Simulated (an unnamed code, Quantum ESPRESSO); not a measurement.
# 2H-WS2, 1 layer: the energy at a withheld member of a series

How the rows were computed: Quantum ESPRESSO 7.5, PBE, GBRV ultrasoft. Cell and atoms are first relaxed; each strained cell is then held and the atoms relax in it. A periodic run with 15 Å of vacuum in the starting cell gives the vacuum levels, and bands follow along a path. The bands are repeated with spin-orbit coupling and fully relativistic files. The series steps biaxial strain. Energies count from the lowest.

| biaxial strain | energy (eV) |
| --- | --- |
| -4 % | 0.1742 |
| -3 % | 0.0969 |
| -2 % | 0.0430 |
| -1 % | 0.0112 |
| 0 % | 0.0000 |
| 1 % | 0.0083 |
| 2 % | 0.0348 |
| 3 % | 0.0787 |

To predict: What is the energy at 4 %?

**Fit.** The rows at 2 % and 3 % give a slope of (0.0787 − (0.0348))/(3 − (2)) = 0.0439, so a straight line gives 0.1226 eV. A parabola through these and the row at 1 % gives 0.1400 eV.

**Check.** 0.1387 eV. The line misses by −0.0161 and the parabola by +0.0013 eV. The parabola does better.

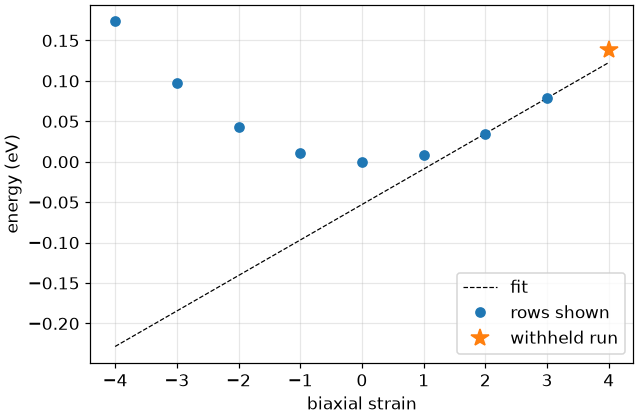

The rows shown, the fit and the withheld run.

**Limits.** Semilocal gaps are too small; the 1×1 cell can't ripple over many cells under compression as a free sheet would. These values are without spin-orbit coupling.

Measured cost of this study's runs, whether or not they are used above (WS2, 3 atoms), all on 4 MPI ranks of Arm Neoverse V1, shared host:

| program | run | level | k-mesh | cutoff | runs | wall time |
| --- | --- | --- | --- | --- | --- | --- |
| Quantum ESPRESSO's pw.x | relaxation of atoms | PBE | 12×12×1 | 50 Ry | 9 | 21 to 82 s each |
| Quantum ESPRESSO's pw.x | SCF | PBE | 12×12×1 | 40 Ry | 9 | 13 to 14 s each |
| Quantum ESPRESSO's pp.x | post-processing | PBE | – | – | 9 | 1 to 1.1 s each |
| Quantum ESPRESSO's pw.x | bands at fixed density | PBE | – | 40 Ry | 9 | 13 to 14 s each |
| Quantum ESPRESSO's pw.x | SCF | PBE, spin-orbit | 6×6×1 | 62 Ry | 9 | 23 to 33 s each |
| Quantum ESPRESSO's pw.x | bands at fixed density | PBE, spin-orbit | – | 62 Ry | 9 | 90 s to 1.8 min each |

Each time is that of one step. Some steps read the files of earlier runs, which need not all be listed here.
